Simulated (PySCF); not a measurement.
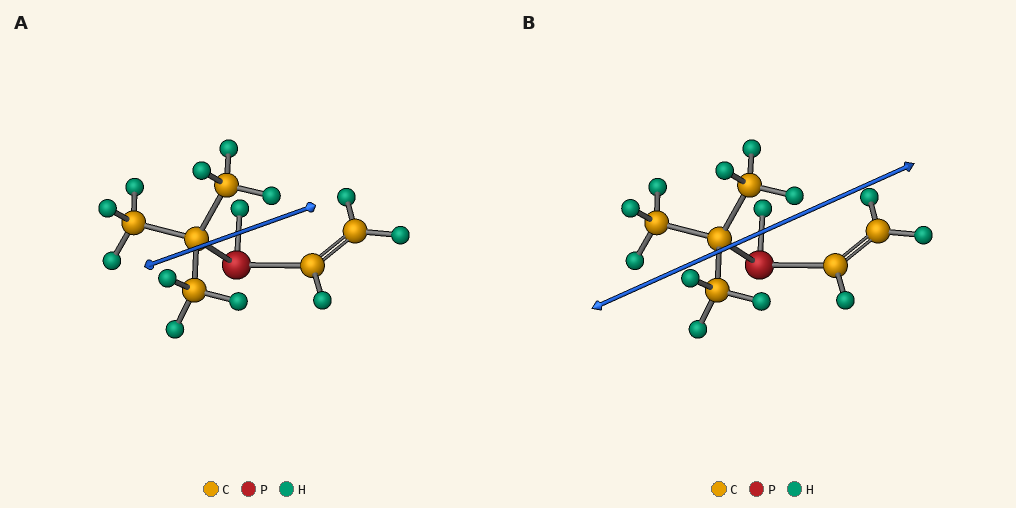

The double arrows show the directions of two transition dipoles from the ground state (lengths mean nothing). Computed geometry: GFN2-xTB optimisation. No frequency run is at hand to confirm it as a minimum. Level of theory: TDDFT CAM-B3LYP/def2-SVPD, vertical, gas phase, core orbitals frozen in the response (PySCF 2.14.0).

**One belongs to singlet state 4 and one to singlet state 5. Which is which?**

A: state 4, 6.99 eV (177 nm), oscillator strength 0.029, of mixed character, with the largest part HOMO → LUMO+3 (weight 0.35).
B: state 5, 7.14 eV (174 nm), oscillator strength 0.094, mainly HOMO−1 → LUMO (weight 0.68).

The geometry is semi-empirical. Around P such bond lengths and angles can be off by a tenth of an ångström or more and by several degrees, and values that hang on the shape move with them.

The TDDFT CAM-B3LYP/def2-SVPD run behind this (20 atoms in its input) took 3.3 min of wall time on one thread (processor not recorded).
